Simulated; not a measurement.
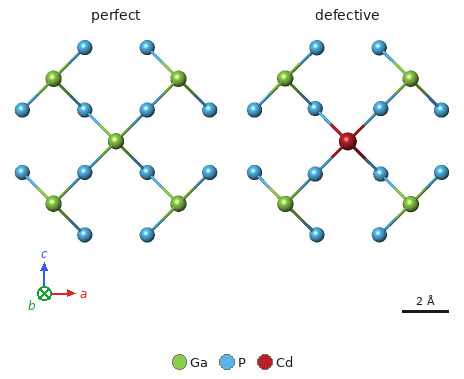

Left: perfect GaP. Right: the same region with one point defect, after relaxing the atoms in a supercell of 64 sites. Style: ball-and-stick. Shown: the atoms within 4.6 Å of one point, in a slice 3.4 Å thick across the line of sight, along the b axis.

These are results of an electronic-structure code, DFT, PBEsol, PAW, plane waves, not measurements. Settings: plane-wave cutoff 420 eV; k-point mesh 1 × 1 × 1; mesh shifted by (0.25, 0.25, 0.25); no spin polarisation. Fermi-Dirac smearing of 0.01 eV. A uniform background neutralises the charged cell. The axes drawn are those of the host's conventional cell.

**Which defect is it?**

A gallium atom is replaced by cadmium.

The charge state of the cell is −1.

**What does the relaxation do around it?**

In the host the Ga atom has 4 P at 2.35 Å; the Cd atom ends with 4 P at 2.46 to 2.48 Å. Of the host's atoms, a phosphorus atom moves furthest from its site, by 0.12 Å.

Limits of the set-up: the cell is charged, on a uniform background, and energies carry no finite-size correction.

The PBEsol relaxation behind this (64 atoms in its input) took 5.5 s of wall time on one NVIDIA H100 GPU, with 4 threads of AMD EPYC 7R13. The machine was shared, so the time is rough. The program was a development build.
